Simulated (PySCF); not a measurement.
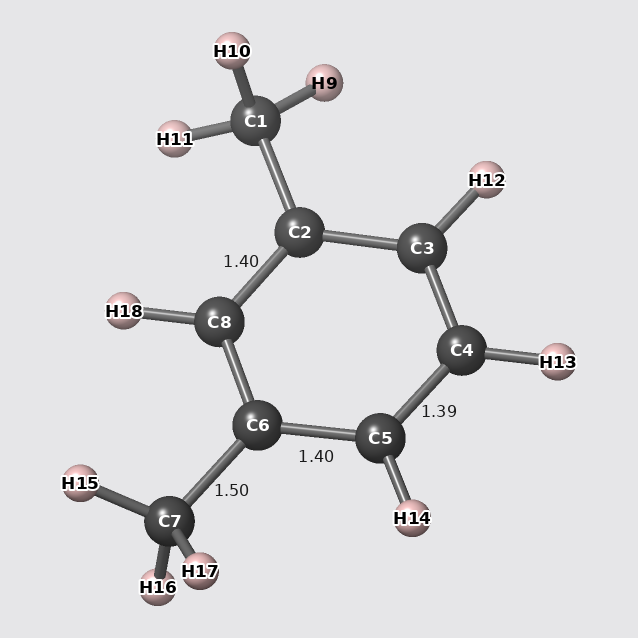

Bond lengths are marked in Å; every bond is drawn as one stick. Computed geometry: PBE0-D3(BJ)/def2-SVP optimisation. No frequency run is at hand to confirm it as a minimum.

Which of the marked bonds are single, double, triple or aromatic?

Answer. C2–C8 aromatic; C4–C5 aromatic; C5–C6 aromatic; C6–C7 single.

Write the SMILES.

Answer. Cc1cccc(C)c1

Time and hardware: the PBE0-D3(BJ)/def2-SVP geometry optimisation behind this (18 atoms in its input) took 42 s of wall time on one thread (processor not recorded).
